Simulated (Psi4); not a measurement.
# ROCISD/6-31G (opdm yes) run of C2HN (SMILES [CH]C#N)

Aim: the vertical electron affinity of C2HN at ROCISD/6-31G (opdm yes), from 2 runs. 

The calculation is run with Psi4 1.11.

## 1. Starting point

C2HN: 4 atoms, total charge 0, spin state triplet. As SMILES, `[CH]C#N`. Geometry: relaxed at GFN2-xTB.

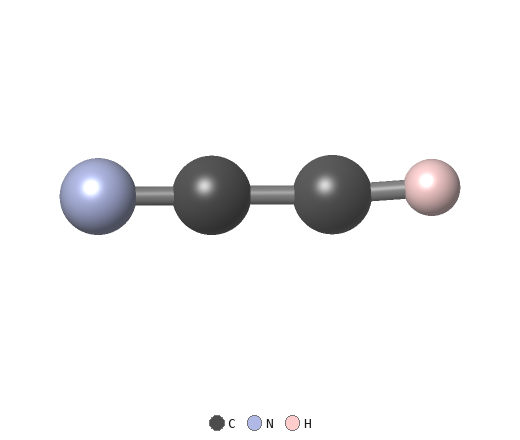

Viewed from a chosen angle; carbon dark grey, nitrogen light blue, hydrogen pink.

## 2. Energy and one-electron properties at ROCISD/6-31G (opdm yes)

File calc.in:

```
memory 1.6 GB

molecule mol {
  0 3
  C      0.557530    -0.360710     0.113220
  C     -0.512560     0.297740    -0.082980
  N     -1.523420     0.914290    -0.264090
  H      1.478450    -0.851310     0.233850
}

set {
  basis       6-31G
  reference   rohf
  freeze_core true
  scf_type    pk
  opdm        true
}

energy_value, wavefunction = energy('cisd', return_wfn=True)
oeprop(wavefunction, 'QUADRUPOLE', 'MBIS_CHARGES', 'WIBERG_LOWDIN_INDICES', title='CISD')
```

Launch:

```
psi4 -n 1 calc.in calc.out
```

calc.out:

```text
Psi4 1.11 release

   => Loading Basis Set <=

    Name: 6-31G
    Role: ORBITAL
    Keyword: BASIS

         ---------------------------------------------------------
                                   SCF
                             ROHF Reference
                        1 Threads,   1525 MiB Core
         ---------------------------------------------------------

  ==> Geometry <==

    Molecular point group: c1
    Full point group: C1

    Geometry (in Angstrom), charge = 0, multiplicity = 3:

       Center              X                  Y                   Z               Mass
    ------------   -----------------  -----------------  -----------------  -----------------
         C            1.052337978221    -0.647533920485     0.192672460891    12.000000000000
         C           -0.017752021779     0.010916079515    -0.003527539109    12.000000000000
         N           -1.028612021779     0.627466079515    -0.184637539109    14.003074004430
         H            1.973257978221    -1.138133920485     0.313302460891     1.007825032230

  Running in c1 symmetry.

  Rotational constants: A =   3572.65671  B =      0.37543  C =      0.37539 [cm^-1]
  Rotational constants: A = 107105553.60447  B =  11255.21641  C =  11254.03426 [MHz]
  Nuclear repulsion =   47.979472174438129

  Charge       = 0
  Multiplicity = 3
  Electrons    = 20
  Nalpha       = 11
  Nbeta        = 9

  ==> Algorithm <==

  SCF Algorithm Type is PK.
  DIIS enabled.
  MOM disabled.
  Fractional occupation disabled.
  Guess Type is SAD.
  Energy threshold   = 1.00e-08
  Density threshold  = 1.00e-08
  Integral threshold = 1.00e-12

  ==> Primary Basis <==

  Basis Set: 6-31G
    Blend: 6-31G
    Number of shells: 17
    Number of basis functions: 29
    Number of Cartesian functions: 29
    Spherical Harmonics?: false
    Max angular momentum: 1

  ==> Integral Setup <==

[... 42 lines left out ...]
                        Total Energy        Delta E     RMS |[F,P]|
[... 3 lines left out ...]
   @ROHF iter   2:  -130.46402136388730    5.61838e-02   1.30080e-02 DIIS
[... 2 lines left out ...]
   @ROHF iter   5:  -130.57137708652027   -8.00525e-04   4.81503e-04 DIIS
[... 2 lines left out ...]
   @ROHF iter   8:  -130.57354825999676    2.14264e-05   1.25386e-04 DIIS
[... 2 lines left out ...]
   @ROHF iter  11:  -130.57366461409794   -9.47658e-08   7.49665e-07 DIIS
[... 2 lines left out ...]
   @ROHF iter  14:  -130.57366461786552   -1.88322e-10   1.00832e-07 DIIS
[... 2 lines left out ...]
  Energy and wave function converged.
[... 36 lines left out ...]
    Nuclear Repulsion Energy =             47.9794721744381292
[... 2 lines left out ...]
    Total Energy =                       -130.5736646179273635
[... 16 lines left out ...]
 Dipole Z            :         -0.0785712            0.2942478            0.2156766
[... 111 lines left out ...]
     Iter   Root       Total Energy       Delta E      C RMS
[... 3 lines left out ...]
   @CI  2:     0   -130.840690899464   -1.0752E-02   5.9545E-02
[... 6 lines left out ...]
    Total CI energy =    -130.842548209439315
[... 45 lines left out ...]
 Dipole X            :         -0.7475008            1.8528567            1.1053559
[... 24 lines left out ...]
  MBIS Dipoles: [e a0]
[... 20 lines left out ...]
  MBIS Radial Moments:
   Center  Symbol  Z      [a0^2]      [a0^3]      [a0^4]
      1       C    6   13.913430   32.963644   92.117376
      2       C    6   10.897320   24.572043   65.919744
      3       N    7   13.302441   28.100709   70.118564
      4       H    1    1.164040    2.039573    4.251004

  MBIS Valence Widths: [a0]
   Center  Symbol  Z     Width
      1       C    6    0.507829
      2       C    6    0.477206
      3       N    7    0.447227
      4       H    1    0.363684

  MBIS Valence Charges: (a.u.)
   Center  Symbol  Z     Charge
      1       C    6   -4.613761
      2       C    6   -4.055523
      3       N    7   -5.668208
      4       H    1   -0.751250

  Wiberg Bond Indices using Orthogonal Lowdin Orbitals:

  Total Bond Index:
  Irrep: 1 Size: 4 x 4

                 1                   2                   3                   4

    1     0.00000000000000     1.61756513821994     0.37468995767217     0.88953354228312
    2     1.61756513821994     0.00000000000000     2.45062105156980     0.05202047090822
    3     0.37468995767217     2.45062105156980     0.00000000000000     0.00538143958949
    4     0.88953354228312     0.05202047090822     0.00538143958949     0.00000000000000

  Alpha Contribution:
  Irrep: 1 Size: 4 x 4

                 1                   2                   3                   4

    1     0.00000000000000     0.85579619654198     0.19321426808649     0.43564773017580
    2     0.85579619654198     0.00000000000000     1.18086773673109     0.02615188345369
    3     0.19321426808649     1.18086773673109     0.00000000000000     0.00286897119263
    4     0.43564773017580     0.02615188345369     0.00286897119263     0.00000000000000

  Beta Contribution:
  Irrep: 1 Size: 4 x 4

                 1                   2                   3                   4

    1     0.00000000000000     0.76176894167796     0.18147568958567     0.45388581210732
    2     0.76176894167796     0.00000000000000     1.26975331483871     0.02586858745453
    3     0.18147568958567     1.26975331483871     0.00000000000000     0.00251246839686
    4     0.45388581210732     0.02586858745453     0.00251246839686     0.00000000000000

  Atomic Valences:

 #  #
 Irrep: 1
      1:    2.881788638175224
      2:    4.120206660697970
      3:    2.830692448831460
      4:    0.946935452780833

    Psi4 run time: 0:00:39.36
```

Run time: 41 s. Hardware: 1 thread of Intel Xeon Platinum 8259CL at 2.50GHz (Skylake/Cascade Lake), shared host; peak memory 0.2 GiB.

Atomic charges (e):

| atom | MBIS |
| --- | --- |
| C1 | -0.257 |
| C2 | +0.307 |
| N3 | -0.299 |
| H4 | +0.249 |

## 3. The doublet anion at the same level

File calc.py:

```python
import psi4

psi4.set_memory(1600000000)
psi4.set_num_threads(1)
psi4.core.set_output_file('output.dat', False)

mol = psi4.geometry("""
-1 2
C      0.557530    -0.360710     0.113220
C     -0.512560     0.297740    -0.082980
N     -1.523420     0.914290    -0.264090
H      1.478450    -0.851310     0.233850
""")

psi4.set_options({
    'basis': '6-31G',
    'reference': 'rohf',
    'freeze_core': True,
    'scf_type': 'pk',
    'opdm': True,
})

e_tot, wfn = psi4.energy("cisd", return_wfn=True)
psi4.oeprop(wfn, "QUADRUPOLE", "MBIS_CHARGES", "WIBERG_LOWDIN_INDICES")
print('E =', round(e_tot, 9))
for k, v in sorted(psi4.core.scalar_variables().items()):
    print(f'{k:45s} {v:18.10f}')
```

Launch:

```
python calc.py
```

output.dat:

```text
=> Loading Basis Set <=

    Name: 6-31G
    Role: ORBITAL
    Keyword: BASIS

         ---------------------------------------------------------
                                   SCF
                             ROHF Reference
                        1 Threads,   1525 MiB Core
         ---------------------------------------------------------

  ==> Geometry <==

    Molecular point group: c1
    Full point group: C1

    Geometry (in Angstrom), charge = -1, multiplicity = 2:

       Center              X                  Y                   Z               Mass
    ------------   -----------------  -----------------  -----------------  -----------------
         C            1.052337978221    -0.647533920485     0.192672460891    12.000000000000
         C           -0.017752021779     0.010916079515    -0.003527539109    12.000000000000
         N           -1.028612021779     0.627466079515    -0.184637539109    14.003074004430
         H            1.973257978221    -1.138133920485     0.313302460891     1.007825032230

  Running in c1 symmetry.

  Rotational constants: A =   3572.65671  B =      0.37543  C =      0.37539 [cm^-1]
  Rotational constants: A = 107105553.60447  B =  11255.21641  C =  11254.03426 [MHz]
  Nuclear repulsion =   47.979472174438129

  Charge       = -1
  Multiplicity = 2
  Electrons    = 21
  Nalpha       = 11
  Nbeta        = 10

  ==> Algorithm <==

  SCF Algorithm Type is PK.
  DIIS enabled.
  MOM disabled.
  Fractional occupation disabled.
  Guess Type is SAD.
  Energy threshold   = 1.00e-08
  Density threshold  = 1.00e-08
  Integral threshold = 1.00e-12

  ==> Primary Basis <==

  Basis Set: 6-31G
    Blend: 6-31G
    Number of shells: 17
    Number of basis functions: 29
    Number of Cartesian functions: 29
    Spherical Harmonics?: false
    Max angular momentum: 1

  ==> Integral Setup <==

[... 44 lines left out ...]
   @ROHF iter SAD:  -129.59620443796109   -1.29596e+02   0.00000e+00
[... 2 lines left out ...]
   @ROHF iter   3:  -130.56410685601145   -5.66367e-02   2.01130e-03 DIIS
[... 2 lines left out ...]
   @ROHF iter   6:  -130.56799582286840   -1.55981e-04   1.50893e-04 DIIS
[... 2 lines left out ...]
   @ROHF iter   9:  -130.56822018641287   -7.76658e-06   5.82677e-06 DIIS
[... 2 lines left out ...]
   @ROHF iter  12:  -130.56822039358735   -4.40997e-09   1.81281e-07 DIIS
[... 2 lines left out ...]
   @ROHF iter  15:  -130.56822039378807   -2.55795e-12   1.25739e-08 DIIS
[... 2 lines left out ...]
   @ROHF iter  18:  -130.56822039379483   -3.52429e-12   1.24336e-08 DIIS
[... 2 lines left out ...]
  Energy and wave function converged.
[... 37 lines left out ...]
    Nuclear Repulsion Energy =             47.9794721744381292
[... 2 lines left out ...]
    Total Energy =                       -130.5682203944633670
[... 16 lines left out ...]
 Dipole Z            :         -0.1979637            0.2942478            0.0962841
[... 111 lines left out ...]
     Iter   Root       Total Energy       Delta E      C RMS
[... 3 lines left out ...]
   @CI  2:     0   -130.828175668255   -1.0299E-02   5.1322E-02
[... 6 lines left out ...]
    Total CI energy =    -130.829675936177750
[... 44 lines left out ...]
 Dipole X            :         -1.1433178            1.8528567            0.7095389
[... 24 lines left out ...]
  MBIS Dipoles: [e a0]
[... 20 lines left out ...]
  MBIS Radial Moments:
   Center  Symbol  Z      [a0^2]      [a0^3]      [a0^4]
      1       C    6   18.213989   46.131464   136.629747
      2       C    6   10.814420   24.820388   67.679579
      3       N    7   15.703525   34.566665   89.404273
      4       H    1    1.297432    2.381737    5.188442

  MBIS Valence Widths: [a0]
   Center  Symbol  Z     Width
      1       C    6    0.546609
      2       C    6    0.484467
      3       N    7    0.467426
      4       H    1    0.377125

  MBIS Valence Charges: (a.u.)
   Center  Symbol  Z     Charge
      1       C    6   -5.237447
      2       C    6   -3.893846
      3       N    7   -6.134572
      4       H    1   -0.772471

  Wiberg Bond Indices using Orthogonal Lowdin Orbitals:

  Total Bond Index:
  Irrep: 1 Size: 4 x 4

                 1                   2                   3                   4

    1     0.00000000000000     1.76390855599186     0.44593577797038     0.91221194460053
    2     1.76390855599186     0.00000000000000     2.36602942509027     0.05227148766938
    3     0.44593577797038     2.36602942509027     0.00000000000000     0.00603609143205
    4     0.91221194460053     0.05227148766938     0.00603609143205     0.00000000000000

  Alpha Contribution:
  Irrep: 1 Size: 4 x 4

                 1                   2                   3                   4

    1     0.00000000000000     0.90659897792235     0.22794445252625     0.45338869275364
    2     0.90659897792235     0.00000000000000     1.16117907255714     0.02639596723239
    3     0.22794445252625     1.16117907255714     0.00000000000000     0.00308914475942
    4     0.45338869275364     0.02639596723239     0.00308914475942     0.00000000000000

  Beta Contribution:
  Irrep: 1 Size: 4 x 4

                 1                   2                   3                   4

    1     0.00000000000000     0.85730957806950     0.21799132544413     0.45882325184689
    2     0.85730957806950     0.00000000000000     1.20485035253313     0.02587552043699
    3     0.21799132544413     1.20485035253313     0.00000000000000     0.00294694667263
    4     0.45882325184689     0.02587552043699     0.00294694667263     0.00000000000000

  Atomic Valences:

 #  #
 Irrep: 1
      1:    3.122056278562769
      2:    4.182209468751513
      3:    2.818001294492702
      4:    0.970519523701965
```

The script printed:

```text
E = -130.829675936
CI CORRELATION ENERGY                              -0.2614555417
CI ROOT 0 CORRELATION ENERGY                       -0.2614555417
CI ROOT 0 TOTAL ENERGY                           -130.8296759362
CI TOTAL ENERGY                                  -130.8296759362
CISD CORRELATION ENERGY                            -0.2614555417
CISD TOTAL ENERGY                                -130.8296759362
CURRENT CORRELATION ENERGY                         -0.2614555417
CURRENT ENERGY                                   -130.8296759362
CURRENT REFERENCE ENERGY                         -130.5682203945
DD SOLVATION ENERGY                                 0.0000000000
DETCI AVG DVEC NORM                                 0.0000382227
HF KINETIC ENERGY                                 130.7659205925
HF POTENTIAL ENERGY                              -261.3341409870
HF TOTAL ENERGY                                  -130.5682203945
HF VIRIAL RATIO                                     1.9984881367
MCSCF TOTAL ENERGY                               -130.8296759362
NUCLEAR REPULSION ENERGY                           47.9794721744
ONE-ELECTRON ENERGY                              -276.5825649322
PCM POLARIZATION ENERGY                             0.0000000000
PE ENERGY                                           0.0000000000
SCF ITERATION ENERGY                             -130.5682203945
SCF ITERATIONS                                     20.0000000000
SCF TOTAL ENERGY                                 -130.5682203945
TWO-ELECTRON ENERGY                                98.0348723633
```

Wall time 19 s (1 thread of Intel Xeon Platinum 8259CL at 2.50GHz (Skylake/Cascade Lake), shared host); peak memory 0.2 GiB.

Atomic charges (e):

| atom | MBIS |
| --- | --- |
| C1 | -0.896 |
| C2 | +0.446 |
| N3 | -0.778 |
| H4 | +0.228 |

## 4. What came out

Level: ROCISD/6-31G (opdm yes), 3 core orbitals frozen.

| quantity | value |
| --- | --- |
| triplet C2HN: total energy | -130.84255 Eh |
| triplet C2HN: dipole moment (correlated density) | 3.28 D |
| triplet C2HN: correlation energy (3 core orbitals frozen) | -268.9 mEh |
| doublet anion: total energy | -130.82968 Eh |
| doublet anion: correlation energy (3 core orbitals frozen) | -261.5 mEh |
| vertical electron affinity (to the doublet anion) | -0.350 eV |

**Reading.** The anion lies 0.35 eV (8.1 kcal/mol) above the neutral: the electron isn't bound at this level, and such a value depends on the basis. Without diffuse functions anions come out too high.
